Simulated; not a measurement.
## Electronic structure of CH2BLi (SMILES [Li][B]=C) in real space

```yaml
atoms:
  - { symbol: C, position_ang: [1.2744, -0.9484, 0.5054] }
  - { symbol: B, position_ang: [0.3957, -1.3493, 1.5317] }
  - { symbol: Li, position_ang: [-0.9252, -1.9520, 3.0741] }
  - { symbol: H, position_ang: [1.0472, -0.1205, -0.1785] }
  - { symbol: H, position_ang: [2.2398, -1.4395, 0.3272] }
```

Geometry: PBE0-D3(BJ)/def2-SVP.

Method: isolated molecule in a Gaussian basis; Kohn-Sham density functional theory, functional PBE0.

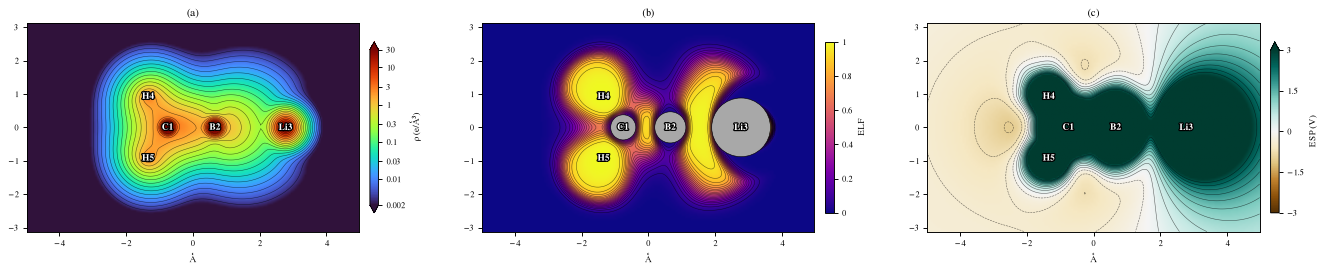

Figure 1. (a) total electron density; (b) ELF; (c) molecular electrostatic potential on the molecular plane. Grey discs cover the atomic cores in the ELF map.

Question: Interpret the plot.

Answer:
- Atoms in the plane: C, B, Li and H.
- C–B (1.41 Å): the density is about 1.9 e/Å³ at the midpoint; the ELF peaks at about 0.95 between the atoms; localised, covalent bonding.
- Li–B (2.12 Å): ρ at the midpoint is about 0.4 e/Å³; the ELF peaks at about 1 in the valence shell of B, 0.9 Å from its nucleus, and is about 1 at the midpoint.
- C–H (1.10 Å): ρ is about 1.9 e/Å³ halfway; the ELF climbs to about 1 towards the hydrogen, as it does in any bond to H (an ordinary covalent bond to hydrogen).
- Outside the dense part of the molecule the potential is most negative (−1.0 V) near H4 and H5.

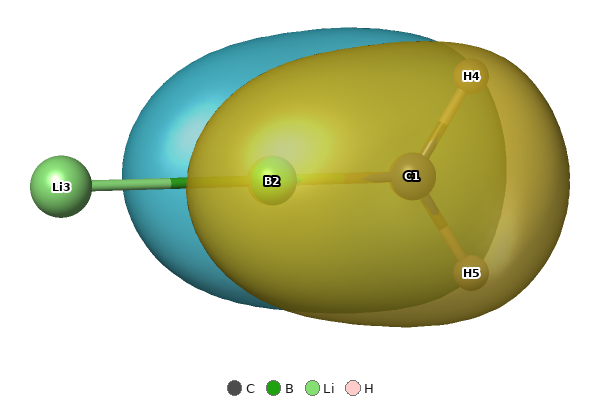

Figure 2. The HOMO at ±0.08 Å⁻³ᐟ² (yellow and cyan are the two phases), seen at a tilt.

Question: Where does this orbital lie, and at what energy?

Answer: It lies mainly on C1 (about 50 %) and B2 (about 35 %); it changes sign across the molecular plane (π type); π-bonding across C1–B2. Its energy is −5.11 eV.

The run behind this (5 atoms in its input) took 1.4 s of wall time on one thread of Intel Xeon Platinum 8488C (Sapphire Rapids). The command was `dft run input.yaml --threads 1 --pin off --max-ram 2610MiB --events-out events.jsonl --progress --plain --runs-dir runs`. The host was shared, and the program was a development build.
